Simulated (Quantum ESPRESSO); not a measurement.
# Energy and gap at +3 % biaxial strain: 1T-CaF2, 1 layer

How the rows were computed: Quantum ESPRESSO 7.5 driven by ASE, PBE, GBRV ultrasoft, ESM (bc1); atomic heights clamped; cell area 11.267 Å² at zero strain.

| strain (%) | energy (meV a cell) | gap on the mesh (eV) |
| --- | --- | --- |
| −3 | 63.02 | 7.391 |
| −1.5 | 15.80 | 7.236 |
| 0 | 0.00 | 7.082 |
| +1.5 | 12.02 | 6.930 |

To predict: What are energy and gap at +3 %, and how stiff is the sheet?

**Worked estimate.** About zero, E'' = (15.80 + 12.02 − 2 × 0.00)/1.5² = 12.36 meV per %² and E' = (12.02 − 15.80)/3 = −1.26 meV per %. With E = A K ε², where K = (C11 + C22)/2 + C12 (C11 + C12 for a hexagonal sheet), K = 12.36 × 10/(2 × 11.267) × 16.02 = 88 N/m. The parabola gives E(+3 %) = 0.00 + 3 × (−1.26) + 4.5 × 12.36 = 51.9 meV. Continuing the last slope, the gap is 2 × 6.930 − 7.082 = 6.778 eV.

What the calculation gave: E = 48.6 meV and the gap 6.779 eV. The parabola misses by +3.3 meV, too high, since bonds soften under tension. The gap's line misses by −0.001 eV.

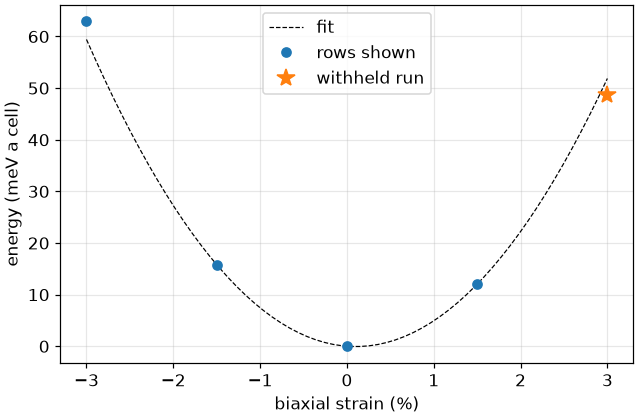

The rows shown, the fit and the withheld run.

Caveats: Clamped heights stiffen sheets with several planes. Semilocal gap, no spin-orbit coupling.

Run time: 3.7 min on 2 MPI ranks of Intel Xeon Platinum 8375C at 2.90GHz (Ice Lake), shared host (Quantum ESPRESSO, whole script of 5 runs, PBE, CaF2, k-mesh 12×12×1, cutoff 40 Ry).
